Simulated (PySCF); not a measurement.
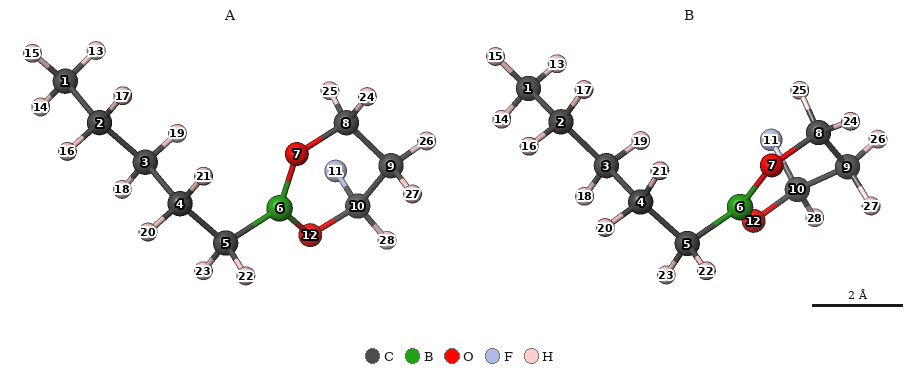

Two geometries of C₈H₁₆BFO₂, drawn at one scale. One is the start of a relaxation, the other its converged end. A ball-and-stick model, seen from a free direction.

All numbers below come from PBE0-D3(BJ)/def2-SVP geometry optimisation, gas phase (PySCF). 

**Which geometry has the lower energy?**

Structure A is the relaxed one. The start comes from GFN2-xTB. Its atoms were then displaced at random by about 0.01 Å. The energy falls by 19.3 kJ/mol in 19 geometry steps. The atom that moves furthest after the best rigid fit is H28 (0.99 Å). By element the largest moves are H 0.99 Å, F 0.91 Å, O 0.59 Å, C 0.58 Å, B 0.21 Å. Among the contacts that change: C5–B6 1.604 → 1.570 Å, C1–H13 1.071 → 1.102 Å, C1–C2 1.496 → 1.520 Å, C3–C4 1.546 → 1.523 Å. Among the angles between lasting bonds that change: C3–C4–H20 105.3° → 109.0°, C4–C5–B6 111.6° → 115.2°, B6–C5–H22 109.5° → 106.1°. Among other motions, torsion angles change about C5–B6 by about 30°. Cost: 5.2 min on 2 threads of Intel(R) Xeon(R) 6975P-C, on a shared host.
